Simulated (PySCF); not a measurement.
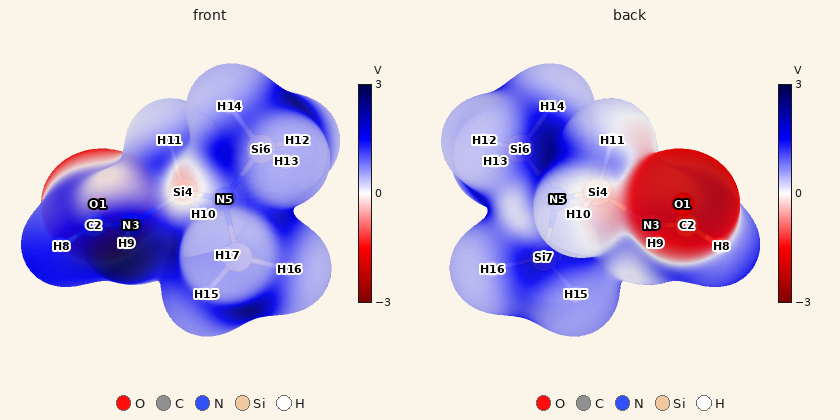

*CH10N2OSi3 (SMILES O=CN[SiH2]N([SiH3])[SiH3]). The electrostatic potential painted on the density surface at 0.004 e/bohr³, seen from the front and from behind; the colour scale runs from red (negative) to blue (positive).*

Geometry: GFN2-xTB.

Level of theory: PBE0/pcSseg-1, SCF density, gas phase, non-relativistic (PySCF 2.14.0).

```xyz
17

O     3.4616   -0.8823    0.0039
C     3.0425    0.0857    0.5907
N     1.7411    0.3893    0.6144
Si    0.7159   -0.7329   -0.2621
N    -0.8883   -0.0804   -0.1032
Si   -2.2059   -1.2102    0.0762
Si   -1.2427    1.5952   -0.4450
H     3.7030    0.7785    1.1426
H     1.4207    1.1998    1.1173
H     1.1362   -0.7528   -1.6601
H     0.7789   -2.0198    0.4156
H    -2.3872   -1.9386   -1.1812
H    -3.3994   -0.4333    0.4034
H    -1.8754   -2.1335    1.1587
H     0.0086    2.3006   -0.7242
H    -2.1330    1.6846   -1.6038
H    -1.8838    2.1620    0.7460
```

**Which sites attract a positive test charge, and which a negative one?**

A positive charge is drawn to the negative regions and a negative charge to the positive ones. The most negative region (about −2.1 V, or −48 kcal/mol for a unit charge) lies over O1, the most positive (about +2.9 V, or +67 kcal/mol for a unit charge) over H9. O1 is a likely acceptor of a hydrogen bond.

**How polar is the molecule by this calculation?**

Its dipole moment is 3.46 D.

Run time: the PBE0/pcSseg-1 NMR shielding run behind this (17 atoms in its input) took 70 s on one thread of Arm Neoverse N1, with a peak memory of 0.85 GiB. The host was shared, so the time is rough.
